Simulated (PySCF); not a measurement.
## Electronic structure of C4H5FNSi (doublet) in real space

The calculation's input:

```
{"job": {"kind": "epr", "basis": "pcH-1"}, "charge": 0, "multiplicity": 2}
N     -2.235304     0.279335    -0.403697
Si    -0.808944     0.428220     0.542054
C      0.118983    -1.104278     1.145869
C      1.326767    -1.179310     0.614071
C      1.612614    -0.104713    -0.343910
F      2.817008    -0.110903    -0.953649
C      0.672389     0.809836    -0.574329
H     -2.209890    -0.249507    -1.260772
H     -3.116411     0.148718     0.063569
H     -1.069516     1.388680     1.605701
H      2.077380    -1.931087     0.799767
H      0.816122     1.624322    -1.260701
```

Launched as:

```sh
OMP_NUM_THREADS=1 python probes_run.py task.json out
```

Geometry: GFN2-xTB.

These are results of UKS B3LYP, pcH-1 on C F H N Si, non-relativistic, mean-field spin-orbit, GIAO in PySCF 2.14.0, density-fitted response routines, not measurements.

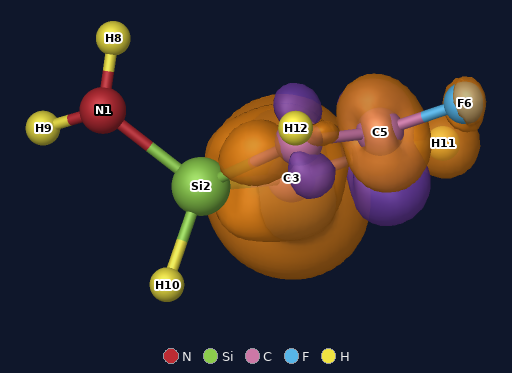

Figure 1. Isosurfaces of the spin density (α minus β) at +0.015 (orange) and −0.015 e/Å³ (purple), seen from one side.

Which atoms carry the spin?

Answer. The unpaired spin (1 electron) lies mostly on C3 (about 0.8) and Si2 (about 0.1), in electrons by Hirshfeld's partition.

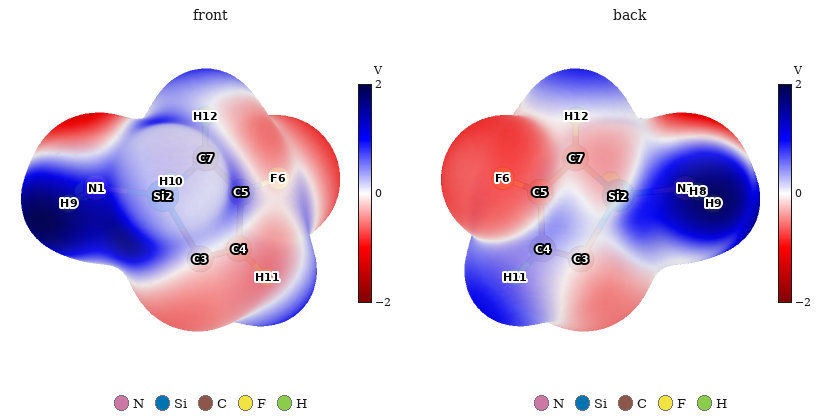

Figure 2. The electrostatic potential painted on the density surface at 0.002 e/bohr³, seen from the front and from behind; the colour scale runs from red (negative) to blue (positive).

Describe the electrostatic potential map.

Answer. The most negative region (about −1.1 V, or −25 kcal/mol for a unit charge) lies over N1, the most positive (about +1.9 V, or +44 kcal/mol for a unit charge) over H8 and H9. N1 is a likely acceptor of a hydrogen bond.

The PySCF run behind this (12 atoms in its input) took 61 s of wall time on one thread of Arm Neoverse V2, with a peak memory of 0.91 GiB. The host was shared with other jobs, which can slow a run.
